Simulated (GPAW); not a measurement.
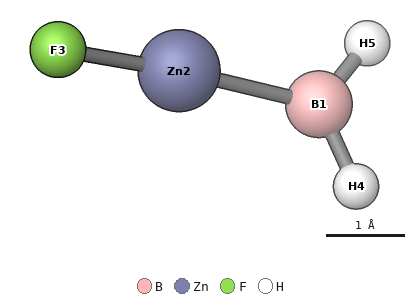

*The input geometry (ball-and-stick view, seen at a tilt; atoms are numbered from 1 in the order of the input). Sticks mark near contacts.*

Bond lengths as drawn: B–H 1.16 Å, B–Zn 2.02 Å and F–Zn 1.73 Å.

# Property calculation, with input and output: ZnBH$_{2}$F

The run: property calculation of ZnBH$_{2}$F, SMILES [BH2][Zn][F]. Method and program: PBE/real-space grid, RKS, scalar-relativistic datasets (GPAW 26.7.0).

The geometry comes from this level: GFN2-xTB.

The input (molecule.py):
```python
import numpy as np
from ase import Atoms
from ase.units import Debye
from gpaw import GPAW

molecule = Atoms(["B", "Zn", "F", "H", "H"],
    positions=[[ -0.627370,   0.475720,  -0.446520],
               [  0.798900,  -0.543930,   0.552020],
               [  1.962450,  -1.500300,   1.398900],
               [ -1.468090,  -0.070140,  -1.039720],
               [ -0.665890,   1.638660,  -0.464680]])
molecule.center(vacuum=4.5)

calculator = GPAW(mode="fd", h=0.18, xc="PBE", maxiter=150, txt="-")
molecule.calc = calculator

energy = molecule.get_potential_energy()
print(f"Energy                  {energy:.5f} eV")
forces = molecule.get_forces()
print("Forces (eV/Ang)")
for symbol, f in zip(molecule.symbols, forces):
    print(f'{symbol:2} {f[0]:9.4f} {f[1]:9.4f} {f[2]:9.4f}')
dipole = molecule.get_dipole_moment() / Debye
print(f"Dipole                  {np.linalg.norm(dipole):.3f} D")
homo, lumo = calculator.get_homo_lumo()
print(f"HOMO = {homo:.3f} eV")
print(f"LUMO                    {lumo:.3f} eV")
print(f"Gap                     {lumo - homo:.3f} eV")
```

Run on 1 thread of Arm Neoverse V1, 24 GiB of memory available, shared host.

Launch command:
```bash
python3 -u molecule.py | tee molecule.out
```

What the program printed:
```
__  _  _
 | _ |_)|_||  |
 |__||  | ||/\| - 26.7.0

units:  Angstrom and eV
cores:  1
OpenMP: False

Versions:
  Python: 3.12.14
  ASE:    3.29.0
  Numpy:  2.5.5
  Scipy:  1.18.1
  Libxc:  7.0.0

        _gpaw.cpython-312-aarch64-linux-gnu.so

Input parameters:
  mode=FD(),
  h=0.18,
  maxiter=150,
  xc=XC(name='PBE')

Diagonalizing LCAO Hamiltonian
Converting LCAO to fd mode
        .------------------------------.
       /|                              |
      / |                              |
     /  |                              |
    /   |                              |
   /    |                              |
  /     |                              |
 *      |                              |
 |      |                              |
 |      |                              |
 |      |          H ZnF               |
 |      |         B                    |
 |      |       H                      |
 |      |                              |
 |      .------------------------------.
 |     /                              /
 |    /                              /
 |   /                              /
 |  /                              /
 | /                              /
 |/                              /
 *------------------------------*

Atoms  # Å, Bohr magnetons
|   | symbol |        x |        y |        z |    initial magnetic moments |
|---|--------|----------|----------|----------|-----------------------------|
| 0 |      B | 5.340720 | 6.476020 | 5.093200 | ( 0.0000,  0.0000,  0.0000) |
| 1 |     Zn | 6.766990 | 5.456370 | 6.091740 | ( 0.0000,  0.0000,  0.0000) |
| 2 |      F | 7.930540 | 4.500000 | 6.938620 | ( 0.0000,  0.0000,  0.0000) |
| 3 |      H | 4.500000 | 5.930160 | 4.500000 | ( 0.0000,  0.0000,  0.0000) |
| 4 |      H | 5.302200 | 7.638960 | 5.075040 | ( 0.0000,  0.0000,  0.0000) |

Unit cell  # Å
| periodic |         x |         y |         z |   lengths |    angles |
|----------|-----------|-----------|-----------|-----------|-----------|
|       no | 12.430540 |  0.000000 |  0.000000 | 12.430540 | 90.000000 |
|       no |  0.000000 | 12.138960 |  0.000000 | 12.138960 | 90.000000 |
|       no |  0.000000 |  0.000000 | 11.438620 | 11.438620 | 90.000000 |

Number of symmetries: 1
Symmetry operations  # r_c * U_cc + t_c -> r_c
|   | kind |            matrix            |
|---|------|------------------------------|
| 0 |  E   |  1, 0, 0,  0, 1, 0,  0, 0, 1 |

BZ-sampling:
  Number of BZ points: 1
  Number of IBZ points: 1

  Monkhorst-Pack size: [1, 1, 1]
  Monkhorst-Pack shift: [0, 0, 0]

K-points  # in reciprocal-cell coordinates
|   |                                coordinates |     weight |
|---|--------------------------------------------|------------|
| 0 | (  0.00000000,   0.00000000,   0.00000000) | 1.00000000 |

Uniform wave function grid shape: (np.int64(67), np.int64(67), np.int64(63))
Spin-components: 1 (collinear spins)
Bands:           19
Projectors:      22
Spin-degeneracy: 2
Datatype:        float64

  Storage: CPU
  Wave functions: 42_986_664 bytes (42_986_664 per core)

Parallelization:
  kpt:    1
  domain: 1
  band:   1

Density:
  Valence electrons: 24.0
  Components: 1
  Grid points: [68 68 64]
  Charge: 0.0  # |e|

Potential:
  Grid points: [68 68 64]

species:
  B:
    name:    Boron
    Z:       5.0
    valence: 3
    core:    2
    charge:  0.0  # [|e|]
    file:    B.PBE.gz
    compensation charges:
      type: gauss
      rc: 0.20  # [Å]
      lmax: 2
    cutoffs:
      filter: 1.14  # [Å]
      core: 1.38  # [Å]
    projectors
    | kind |    occ | energy [eV] | rcut [Å] |
    |------|--------|-------------|----------|
    |   2s |  2.000 |      -9.443 |    0.635 |
    |   2p |  1.000 |      -3.606 |    0.635 |
    |    s |        |      17.768 |    0.635 |
    |    p |        |      23.605 |    0.635 |
    |    d |        |       0.000 |    0.635 |

    Using partial waves for B as LCAO basis

  Zn:
    name:    Zinc
    Z:       30.0
    valence: 12
    core:    18
    charge:  0.0  # [|e|]
    file:    Zn.PBE.gz
    compensation charges:
      type: gauss
      rc: 0.37  # [Å]
      lmax: 2
    cutoffs:
      filter: 2.14  # [Å]
      core: 2.28  # [Å]
    projectors
    | kind |    occ | energy [eV] | rcut [Å] |
    |------|--------|-------------|----------|
    |   4s |  2.000 |      -5.977 |    1.286 |
    |   4p |  0.000 |      -1.117 |    1.270 |
    |   3d | 10.000 |     -10.142 |    1.180 |
    |    s |        |      21.234 |    1.286 |
    |    p |        |      26.095 |    1.270 |
    |    d |        |      17.070 |    1.180 |

    Using partial waves for Zn as LCAO basis

  F:
    name:    Fluorine
    Z:       9.0
    valence: 7
    core:    2
    charge:  0.0  # [|e|]
    file:    F.PBE.gz
    compensation charges:
      type: gauss
      rc: 0.20  # [Å]
      lmax: 2
    cutoffs:
      filter: 1.14  # [Å]
      core: 0.74  # [Å]
    projectors
    | kind |    occ | energy [eV] | rcut [Å] |
    |------|--------|-------------|----------|
    |   2s |  2.000 |     -29.898 |    0.635 |
    |   2p |  5.000 |     -11.110 |    0.635 |
    |    s |        |      -2.687 |    0.635 |
    |    p |        |      16.102 |    0.635 |
    |    d |        |       0.000 |    0.635 |

    Using partial waves for F as LCAO basis

  H:
    name:    Hydrogen
    Z:       1.0
    valence: 1
    core:    0
    charge:  0.0  # [|e|]
    file:    H.PBE.gz
    compensation charges:
      type: gauss
      rc: 0.15  # [Å]
      lmax: 2
    cutoffs:
      filter: 0.85  # [Å]
      core: 0.53  # [Å]
    projectors
    | kind |    occ | energy [eV] | rcut [Å] |
    |------|--------|-------------|----------|
    |   1s |  1.000 |      -6.494 |    0.476 |
    |    s |        |      20.717 |    0.476 |
    |    p |        |       0.000 |    0.476 |

    Using partial waves for H as LCAO basis

Reference energy: -52269.877330  # eV

eigensolver:
  PPCG
  Converge bands: occupied
  niter=2

density mixing:
  MSR1-Mixer
  Pratt-step length: 0.05
  Maximum mixing coefficient: 0.75
  Old densities: 10
  SVD Regularization: 0.005
  Good broyden scale: 1.0
  Trust region scale: 1.0
  Backstep threshold: 4.0
  History deletion threshold: 6.0
  Fourier metric: weight=20.0, sigma=0.015

occupation numbers:
  # Zero width

FastPoissonSolver using
    Stencil: 6*3+1=19 point O(h^6) finite-difference Laplacian
    FFT axes: []
    FST axes: [np.int64(2), np.int64(0), np.int64(1)]

xc functional:
  name: PBE with 2 nearest neighbor stencil
interpolation: tri-quintic # 5. degree polynomial

Initialization done in: 2.266 s

convergence criteria:
- Maximum [total energy] change in last 3 cyles: 0.0005 eV / valence electron
- Maximum integral of absolute [dens]ity change: 0.0001 electrons / valence electron
- Maximum integral of absolute [eigenst]ate change: 4e-08 eV^2 / valence electron
maximum number of iterations: 150

SCF iterations
|iter     |     time |      energy | eigst |  dens |
|---------|----------|-------------|-------|-------|
|iter:   1| 00:00:03 |  -20.670413 | +0.91 |       |
|iter:   2| 00:00:05 |  -20.098972 | -0.20 | -0.83 |
|iter:   3| 00:00:07 |  -17.659217 | +0.25 | -0.87 |
|iter:   4| 00:00:08 |  -17.588131 | -0.50 | -1.40 |
|iter:   5| 00:00:10 |  -17.587962 | -1.14 | -1.90 |
|iter:   6| 00:00:12 |  -17.588640c| -2.11 | -2.27 |
|iter:   7| 00:00:14 |  -17.589022c| -2.72 | -2.65 |
|iter:   8| 00:00:15 |  -17.589030c| -3.52 | -3.24 |
|iter:   9| 00:00:17 |  -17.589036c| -3.99 | -3.60 |
|iter:  10| 00:00:19 |  -17.589037c| -4.57 | -4.06c|
|iter:  11| 00:00:21 |  -17.589037c| -5.21 | -4.64c|
|iter:  12| 00:00:22 |  -17.589037c| -5.60 | -5.08c|
|iter:  13| 00:00:24 |  -17.589038c| -6.30 | -5.49c|
|iter:  14| 00:00:26 |  -17.589038c| -7.16 | -5.73c|
|iter:  15| 00:00:27 |  -17.589038c| -7.45c| -6.03c|

Converged in 15 steps
SCF loop duration: 25.156 s (1.677 s/step)
Energy contributions relative to reference atoms: (reference = -52269.877330)

Energy contributions:
  Kinetic:          20.213822
  Coulomb:         -20.215258
  Zero:              0.183905
  External:          0.000000
  Xc:              -17.771506
  Entropy:           0.000000
  Spinorbit:         0.000000
  ----------------------------
  Free energy:     -17.589038
  Extrapolated:    -17.589038

dipole moment: (-0.373739, 0.316748, -0.275339)  # |e|*Ang

Fermi level: -5.638
Eigenvalues  # (at kpt = [0.000, 0.000, 0.000])
| band index |      eig [eV] | occ [0-2] |
|------------|---------------|-----------|
|          0 |       -27.390 |     2.000 |
|        ... |               |           |
|          4 |       -11.731 |     2.000 |
|          5 |       -11.552 |     2.000 |
|          6 |       -11.552 |     2.000 |
|          7 |        -9.083 |     2.000 |
|          8 |        -8.930 |     2.000 |
|          9 |        -8.184 |     2.000 |
|         10 |        -8.099 |     2.000 |
|         11 |        -7.378 |     2.000 |
|         12 |        -3.898 |     0.000 |
|         13 |        -1.084 |     0.000 |
|         14 |        -0.835 |     0.000 |
|         15 |        -0.120 |     0.000 |
|         16 |         0.430 |     0.000 |
|         17 |         0.978 |     0.000 |
|         18 |         1.376 |     0.000 |

Gap: 3.480 eV
Transition (v -> c):
  (s=0, k=0, n=11, [0.00, 0.00, 0.00]) -> (s=0, k=0, n=12, [0.00, 0.00, 0.00])
No difference between direct/indirect transitions
vacuum-level: 0.000  # V
Energy                  -17.58904 eV

Forces  # eV/Ang
|        x |        y |        z |
|----------|----------|----------|
|  0.64508 | -0.41660 |  0.45007 |  # B    0
| -0.78945 |  0.48433 | -0.54300 |  # Zn   1
|  0.86543 | -0.40476 |  0.37692 |  # F    2
| -0.58616 | -0.53025 | -0.41684 |  # H    3
|  0.06041 |  0.91876 |  0.04869 |  # H    4

Force computation time: 0.106  # s
Forces (eV/Ang)
B     0.6451   -0.4166    0.4501
Zn   -0.7894    0.4843   -0.5430
F     0.8654   -0.4048    0.3769
H    -0.5862   -0.5303   -0.4168
H     0.0604    0.9188    0.0487
Dipole                  2.699 D
HOMO = -7.378 eV
LUMO                    -3.898 eV
Gap                     3.480 eV
```

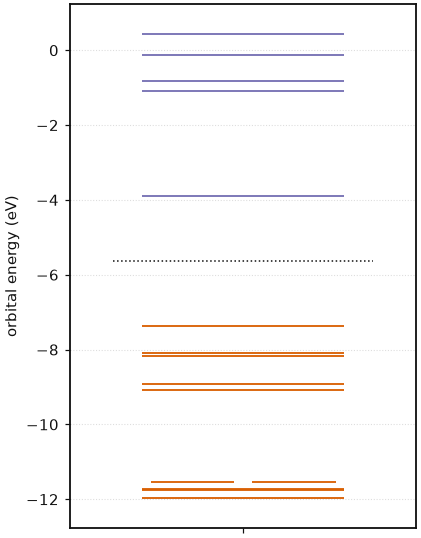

*Orbital energies near the frontier; the dotted line parts filled from empty levels, and levels within 0.02 eV of each other stand side by side.*

Highest filled −7.38 eV, lowest empty −3.90 eV, 3.48 eV apart.

Summary:

```tsv
quantity	value
outcome	converged
energy relative to the program's reference atoms	−17.5890 eV
largest force	1.074 eV/Å
HOMO	−7.38 eV
LUMO	−3.90 eV
dipole moment	2.70 D
wall time	28 s
peak memory	0.84 GiB
```
